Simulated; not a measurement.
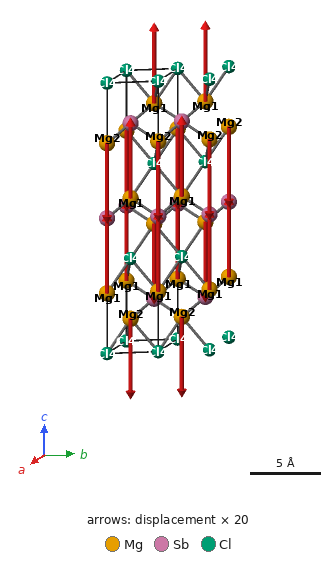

A relaxation of crystalline Mg2SbCl (a generated structure, set up in R-3m) (coarse preliminary run). The starting structure is drawn; red arrows show the displacements (the part carried along by the change of the cell is left out), 20 times their true length.

The picture is a ball-and-stick view of the conventional cell (3 times the calculation's cell), repeated 1 × 2 × 1 with one cell outlined, seen slightly off an axis. Lengths and directions refer to the drawn axes.

Method: DFT PBEsol, scalar-relativistic, plane waves, PAW. (plane-wave cutoff 420 eV; k-point mesh 6 × 6 × 6; occupations gaussian; smearing width 0.1 eV; no spin polarisation; cell and atoms relaxed; force threshold 0.05 eV/Å; at most 80 steps)

### Atoms of which element are displaced furthest, and by how much?

Magnesium: up to 0.30 Å, against 0.00 Å for antimony.

### What happened in the run?

After 4 accepted moves (5 points after the start) the energy has fallen by 707 meV per atom. Largest force component: 4.2 eV/Å at the start, 0.041 eV/Å at the end. Pressure: 26.21 GPa at the start and 0.27 GPa at the end. The SCF was repeated once at an unchanged geometry on a basis and grid sized afresh for the cell, which shifted the energy by 2.9 meV per atom at most. The largest moves relative to the cell, 0.30 Å, are those of Mg atoms. Sb and Cl stay in place. Cell: a = b 3.718 → 4.218 Å (+13.4 %), c 20.162 → 19.076 Å (−5.4 %). Volume +21.7 %. Among the contacts that change: Mg–Sb 2.427 → 2.795 Å, Cl–Mg 3.094 → 3.032 Å. Bond angles that change, for instance: Sb–Mg–Sb 100.0° → 98.0°, Mg–Sb–Mg 80.0° → 82.0°, Mg–Sb–Mg 100.0° → 98.0°. The space group stays R-3m (No. 166).

Timing: the PBEsol cell relaxation behind this (4 atoms in its input) took 15 s (wall time) on one thread (processor not recorded). The program was a development build.
